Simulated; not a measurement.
# Band structure of PdTe₂

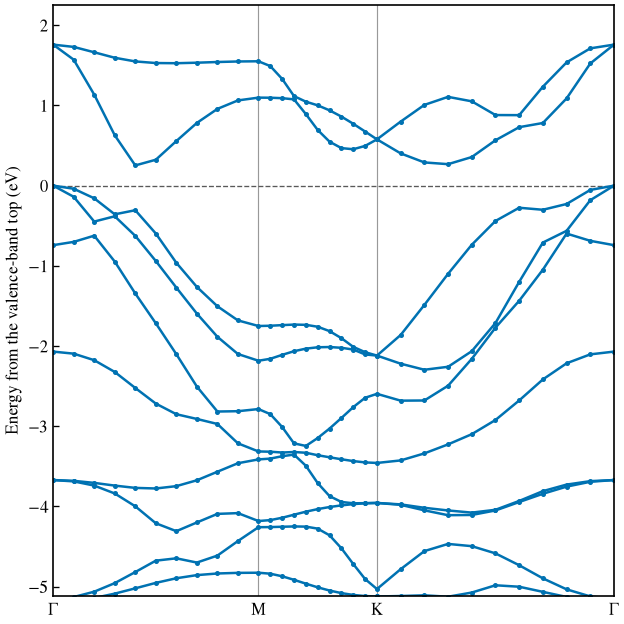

A single layer of PdTe₂ with a hexagonal cell, 2.7 Å from its lowest to its highest nuclei, with a = 3.970 Å in the plane. The plot shows bands calculated with the PBEsol functional (a plane-wave cutoff of 420 eV and 6 × 6 × 1 k-points). Dots are the computed points. Zero is the top of the valence band.

On the lines shown, the highest filled state is at Γ, the lowest empty one between Γ and M (about 40 % of the way from Γ). That makes an indirect gap of 0.25 eV. Vertical transitions start at 0.56 eV, between Γ and M (about 40 % of the way from Γ). Spin–orbit coupling is left out.

Measured cost: 13 s on 4 threads of Arm Neoverse V1, shared host (SCF and bands, PBEsol, Te2Pd, 3 atoms, k-mesh 6×6×1, cutoff 420 eV).
